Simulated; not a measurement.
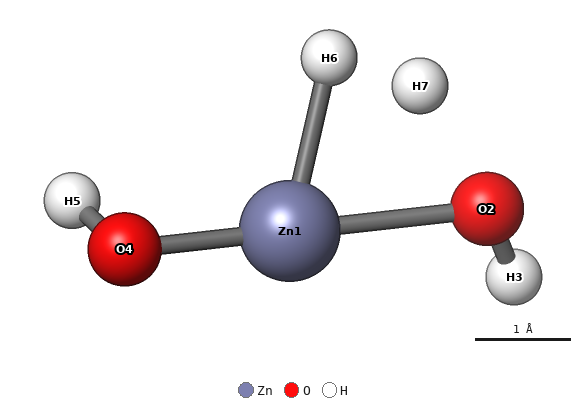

**Figure 1.** The input geometry (ball-and-stick view, seen at a tilt; atoms are numbered from 1 in the order of the input). Sticks mark near contacts. Bond lengths as drawn: H–O 1.01 Å, H–Zn 1.87 Å and O–Zn 1.79 to 2.14 Å.

# Geometry relaxation, with input and output: ZnH$_{4}$O$_{2}$ (part 1 of 2)

The run: geometry relaxation of ZnH$_{4}$O$_{2}$. Method and program: RKS r2SCAN/def2-SVP.

The input holds or restrains some coordinates. It belongs to a series of runs on one base structure; here: pulled along the bonds that form and break, towards end B. Figures and captions count atoms from 1; the log counts them from 0 in places.

### Log
```
The last accepted step is kept in [file] (removed where the run ends without a failure and the disk answers)
Engine: dft, x86_64-unknown-linux-gnu
Functional definition: r2SCAN
  parameter k0 = 0.174
  parameter k1 = 0.065
  parameter a1 = 4.9479
  exchange = r2scan_x(k0 = k0, k1 = k1, a1 = a1)
  correlation = r2scan_c
876 factors; their error is unknown
mean field evaluation 1: about -52551.7560 eV, gradient 8.5e1 eV
mean field evaluation 2: about -52440.8516 eV, gradient 2.2e2 eV
mean field evaluation 4: about -52563.2932 eV, gradient 2.6e1 eV
mean field evaluation 8: about -52564.6018 eV, gradient 6.9e-2 eV
mean field evaluation 16: about -52564.5640 eV, gradient 3.3e-5 eV
mean field -52564.56401194 eV, -1931.7120978977 hartree, gradient 3.3e-5 eV, S^2 0.000000; 0 other end points of the search recorded, 0 dependent functions left out
the calculation of the forces begins
reference -52564.56402578 eV, -1931.7120984062 hartree; 25, 25 occupied and 54, 54 virtual orbitals, 876 factors
relax step   1: F+E_penalty+E_count = -52564.56401194 eV  Δ(F+E_penalty+E_count) = +0.000e0 eV  max|allowed force component| = 2.206e0 eV/Å  E_restraint = 26.10985026 eV  max|allowed force component, restraints' pulls added| = 2.661e1 eV/Å  Δτ_max = 0.0000 Å  (27 SCF iters, accepted)
  distance Zn 0 - H 5 = 1.8701 Å
  distance H 6 - O 1 = 1.4991 Å
  distance Zn 0 - O 1 = 2.1400 Å
  distance H 6 - H 5 = 1.0300 Å
these checks for a lower state are left out or cut short: starts, cluster_reference, orbital_swaps, neighbouring_geometries, increment
876 factors; their error is unknown
mean field -52563.65462466 eV, -1931.6786785313 hartree, gradient 2.5e-5 eV, S^2 0.000000; 0 other end points of the search recorded, 0 dependent functions left out
[... from here on the field's lines of each further geometry are left out, up to the last ...]
relax step   2: F+E_penalty+E_count = -52563.65462466 eV  Δ(F+E_penalty+E_count) = +9.094e-1 eV  max|allowed force component| = 3.523e0 eV/Å  E_restraint = 12.21517976 eV  max|allowed force component, restraints' pulls added| = 1.771e1 eV/Å  Δτ_max = 0.1950 Å  (36 SCF iters, accepted)
relax step   3: F+E_penalty+E_count = -52563.78737907 eV  Δ(F+E_penalty+E_count) = -1.328e-1 eV  max|allowed force component| = 4.319e0 eV/Å  E_restraint = 4.04757514 eV  max|allowed force component, restraints' pulls added| = 1.008e1 eV/Å  Δτ_max = 0.1948 Å  (35 SCF iters, accepted)
relax step   4: F+E_penalty+E_count = -52564.71996698 eV  Δ(F+E_penalty+E_count) = -9.326e-1 eV  max|allowed force component| = 2.802e0 eV/Å  E_restraint = 0.52883058 eV  max|allowed force component, restraints' pulls added| = 5.614e0 eV/Å  Δτ_max = 0.1947 Å  (34 SCF iters, accepted)
relax step   5: F+E_penalty+E_count = -52565.48829551 eV  Δ(F+E_penalty+E_count) = -7.683e-1 eV  max|allowed force component| = 1.195e0 eV/Å  E_restraint = 0.02833058 eV  max|allowed force component, restraints' pulls added| = 1.232e0 eV/Å  Δτ_max = 0.1946 Å  (32 SCF iters, accepted)
relax step   6: F+E_penalty+E_count = -52565.82873446 eV  Δ(F+E_penalty+E_count) = -3.404e-1 eV  max|allowed force component| = 1.136e0 eV/Å  E_restraint = 0.02230116 eV  max|allowed force component, restraints' pulls added| = 1.136e0 eV/Å  Δτ_max = 0.1998 Å  (32 SCF iters, accepted)
relax step   7: F+E_penalty+E_count = -52565.77266776 eV  Δ(F+E_penalty+E_count) = +5.607e-2 eV  max|allowed force component| = 4.026e0 eV/Å  E_restraint = 0.02602485 eV  max|allowed force component, restraints' pulls added| = 4.567e0 eV/Å  Δτ_max = 0.1949 Å  (30 SCF iters, rejected (line search))
relax step   8: F+E_penalty+E_count = -52565.96068416 eV  Δ(F+E_penalty+E_count) = -1.319e-1 eV  max|allowed force component| = 7.742e-1 eV/Å  E_restraint = 0.01576368 eV  max|allowed force component, restraints' pulls added| = 7.742e-1 eV/Å  Δτ_max = 0.0974 Å  (27 SCF iters, accepted)
relax step   9: F+E_penalty+E_count = -52566.05234937 eV  Δ(F+E_penalty+E_count) = -9.167e-2 eV  max|allowed force component| = 7.571e-1 eV/Å  E_restraint = 0.00797852 eV  max|allowed force component, restraints' pulls added| = 5.586e-1 eV/Å  Δτ_max = 0.0975 Å  (27 SCF iters, accepted)
relax step  10: F+E_penalty+E_count = -52566.11071179 eV  Δ(F+E_penalty+E_count) = -5.836e-2 eV  max|allowed force component| = 6.908e-1 eV/Å  E_restraint = 0.01188581 eV  max|allowed force component, restraints' pulls added| = 3.001e-1 eV/Å  Δτ_max = 0.0806 Å  (28 SCF iters, accepted)
relax step  11: F+E_penalty+E_count = -52566.12558642 eV  Δ(F+E_penalty+E_count) = -1.487e-2 eV  max|allowed force component| = 6.601e-1 eV/Å  E_restraint = 0.01373569 eV  max|allowed force component, restraints' pulls added| = 1.932e-1 eV/Å  Δτ_max = 0.0285 Å  (28 SCF iters, accepted)
relax step  12: F+E_penalty+E_count = -52566.14619135 eV  Δ(F+E_penalty+E_count) = -2.060e-2 eV  max|allowed force component| = 7.297e-1 eV/Å  E_restraint = 0.01836111 eV  max|allowed force component, restraints' pulls added| = 4.549e-1 eV/Å  Δτ_max = 0.0615 Å  (28 SCF iters, accepted)
relax step  13: F+E_penalty+E_count = -52566.15921934 eV  Δ(F+E_penalty+E_count) = -1.303e-2 eV  max|allowed force component| = 7.947e-1 eV/Å  E_restraint = 0.01512622 eV  max|allowed force component, restraints' pulls added| = 3.884e-1 eV/Å  Δτ_max = 0.1227 Å  (28 SCF iters, accepted)
the calculation of the forces begins
reference -52566.16342343 eV, -1931.7708751859 hartree; 25, 25 occupied and 54, 54 virtual orbitals, 876 factors
relax step  14: F+E_penalty+E_count = -52566.16340887 eV  Δ(F+E_penalty+E_count) = -4.190e-3 eV  max|allowed force component| = 7.371e-1 eV/Å  E_restraint = 0.01310632 eV  max|allowed force component, restraints' pulls added| = 9.591e-2 eV/Å  Δτ_max = 0.0913 Å  (27 SCF iters, accepted)
```

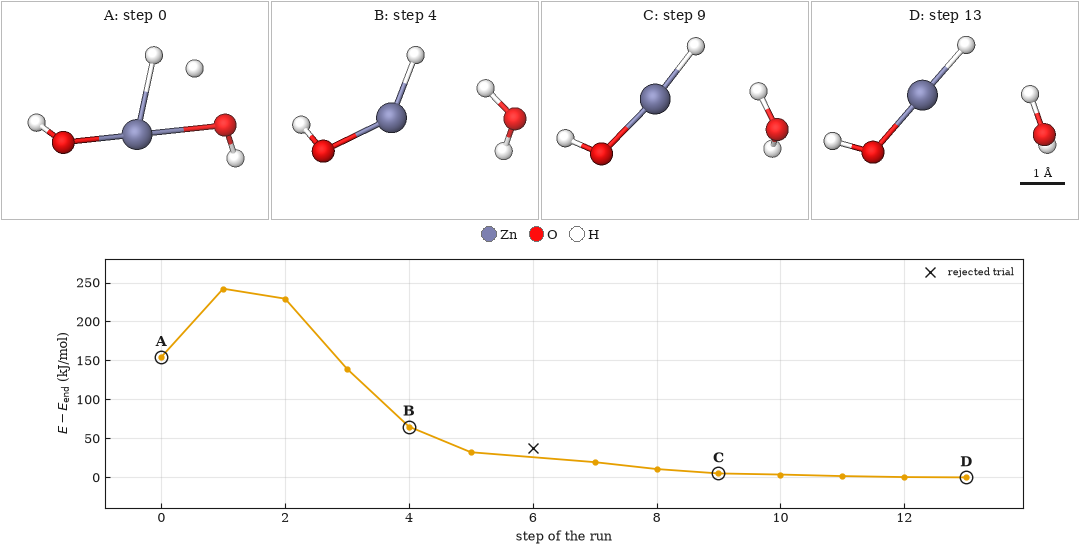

**Figure 2.** Frames of the restrained relaxation (ball-and-stick view, seen at a tilt) above the curves, on which the letters mark them (the first geometry is step 0 here and step 1 in the log).

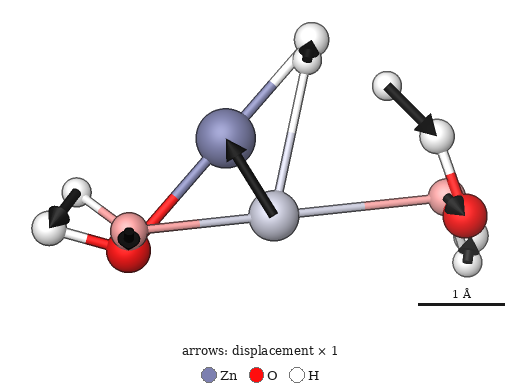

**Figure 3.** Start (faint) and end (solid) with the displacements as black arrows, at true length (ball-and-stick view, seen at a tilt). The two geometries are laid on each other by the best rigid fit. The atom that moves furthest after the best rigid fit is Zn1 (1.07 Å). Largest moves by element: Zn 1.07 Å, H 0.83 Å, O 0.37 Å. Among the contacts that change: Zn1–O2 2.140 → 2.977 Å, O2–H7 1.499 → 0.988 Å, Zn1–H6 1.870 → 1.556 Å, O2–H3 1.010 → 0.967 Å. New bonds form: O2–H7 (1.50 → 0.99 Å). Bonds break: Zn1–O2 (2.14 → 2.98 Å). Among the angles that change: O4–Zn1–H6 108.4° → 179.3°, Zn1–O4–H5 109.5° → 115.3°. The energy falls by 154.3 kJ/mol in 13 geometry steps. The largest force component goes from 2.2 to 0.74 eV/Å. The line search rejected the trial step at point 6 (counted from 0) and went back. (Atoms are counted from 1 in the order of the input.)

```
  distance Zn 0 - H 5 = 1.5558 Å
  distance H 6 - O 1 = 0.9880 Å
  distance Zn 0 - O 1 = 2.9775 Å
  distance H 6 - H 5 = 1.8654 Å
876 factors; their error is unknown
mean field -52566.16340887 eV, -1931.7708746508 hartree, gradient 1.4e-5 eV, S^2 0.000000; 1 other end points of the search recorded, 0 dependent functions left out
the calculation of the forces begins
reference -52566.16342343 eV, -1931.7708751859 hartree; 25, 25 occupied and 54, 54 virtual orbitals, 876 factors
Total energy: -52566.16342343 eV, -1931.7708751859 hartree
Atom 0 at     0.861548    -0.372071    -0.450935 Å, force     0.223474     0.045009     0.694107 eV/Å
Atom 1 at    -0.164781     0.232290     2.277929 Å, force     0.737128    -0.277637    -0.492522 eV/Å
Atom 2 at    -0.568317    -0.586054     2.598442 Å, force     0.009507     0.007493    -0.005192 eV/Å
Atom 3 at    -0.354376    -0.224731    -1.718318 Å, force    -0.032395    -0.024855    -0.095906 eV/Å
Atom 4 at    -0.075592    -0.519218    -2.594765 Å, force    -0.017108     0.021392     0.036998 eV/Å
Atom 5 at     1.928068    -0.517945     0.672302 Å, force    -0.201588    -0.015440    -0.434717 eV/Å
Atom 6 at     0.751550    -0.052871     2.043146 Å, force    -0.719018     0.244038     0.297232 eV/Å
Dipole moment:     0.372854    -0.462003    -0.047537 e Å
```

### Trajectory as extended XYZ (Å, eV, eV/Å), 14 frames, from step=1 to step=14
```
7
Properties=species:S:1:pos:R:3:forces:R:3 step=1 energy=-52564.56401
Zn    0.0000    0.0000    0.0000    0.3819  -0.0826   2.1888
O     0.0000    0.0000    2.1400   -2.0386   0.1054  -2.1038
H    -0.9095   -0.2814    2.4771    1.8089   0.2161  -0.1941
O     0.0000    0.0000   -1.7900    0.1339  -1.5991  -0.5348
H     0.2547   -0.9174   -2.1271   -0.4556   1.7153   0.6539
H     1.7100   -0.4746    0.5897   -0.0756   0.2174   2.1964
H     1.3229   -0.3672    1.5381    0.2451  -0.5724  -2.2065
7
Properties=species:S:1:pos:R:3:forces:R:3 step=2 energy=-52563.65463
Zn    0.0657   -0.0163   -0.0995    1.4412  -0.1532   3.5225
O     0.0534   -0.0174    2.2596   -0.3630   0.7588  -2.2829
H    -0.8948   -0.2805    2.4788    2.0781  -0.4681  -0.0894
O    -0.0011   -0.0066   -1.8220   -0.4897  -0.8178  -2.0607
H     0.2532   -0.9111   -2.1274   -0.2238   0.9332   0.1740
H     1.7037   -0.4707    0.4536   -0.3556   0.1902   1.5029
H     1.1978   -0.3379    1.6848   -2.0872  -0.4431  -0.7665
7
Properties=species:S:1:pos:R:3:forces:R:3 step=3 energy=-52563.78738
Zn    0.1459   -0.0303   -0.1981    2.2635  -0.2452   4.3188
O     0.1050   -0.0149    2.3749    0.6951   0.7988  -1.3173
H    -0.8638   -0.2929    2.4796    2.5982  -0.6296  -0.5956
O    -0.0148   -0.0110   -1.8653   -1.2127  -0.1014  -3.6142
H     0.2520   -0.9064   -2.1328   -0.0547   0.2368  -0.2639
H     1.6927   -0.4655    0.3472   -0.5251   0.1266   0.6742
H     1.0612   -0.3195    1.8224   -3.7643  -0.1860   0.7980
7
Properties=species:S:1:pos:R:3:forces:R:3 step=4 energy=-52564.71997
Zn    0.2535   -0.0417   -0.2820    2.0604  -0.1485   2.8025
O     0.1458   -0.0029    2.5231   -0.2810   0.8436   0.0579
H    -0.7981   -0.3099    2.4622    1.9828  -0.4131  -0.5983
O    -0.0594   -0.0131   -1.9476   -1.3638   0.0411  -2.6803
H     0.2491   -0.9070   -2.1631   -0.0720   0.0347  -0.4960
H     1.6807   -0.4601    0.2950   -0.3847   0.0743   0.5980
H     0.9066   -0.3058    1.9401   -1.9417  -0.4321   0.3162
7
Properties=species:S:1:pos:R:3:forces:R:3 step=5 energy=-52565.48830
Zn    0.4315   -0.0333   -0.3600    1.1946  -0.2100   0.2770
O     0.1247    0.0516    2.6077   -0.1045   0.6932   0.0401
H    -0.7492   -0.3447    2.4611    0.6825  -0.3534  -0.2556
O    -0.2003   -0.0371   -2.0217   -0.3456  -0.2978  -0.0739
H     0.2191   -0.8873   -2.2666   -0.3236   0.3280  -0.3749
H     1.7369   -0.4748    0.3844   -0.4153   0.1864   0.3180
H     0.8152   -0.3150    2.0229   -0.6882  -0.3463   0.0694
```

The r2SCAN/def2-SVP relaxation behind this (7 atoms in its input) took 19 s of wall time on 2 threads of Intel Xeon Platinum 8488C (Sapphire Rapids), with a peak memory of 0.18 GiB. Launch command: `dft run input.yaml --threads 2 --pin off --max-ram 3072MiB --backend cpu --events-out ev --progress --plain --runs-dir out`. The host was shared, so the time is rough. The program was a development build.
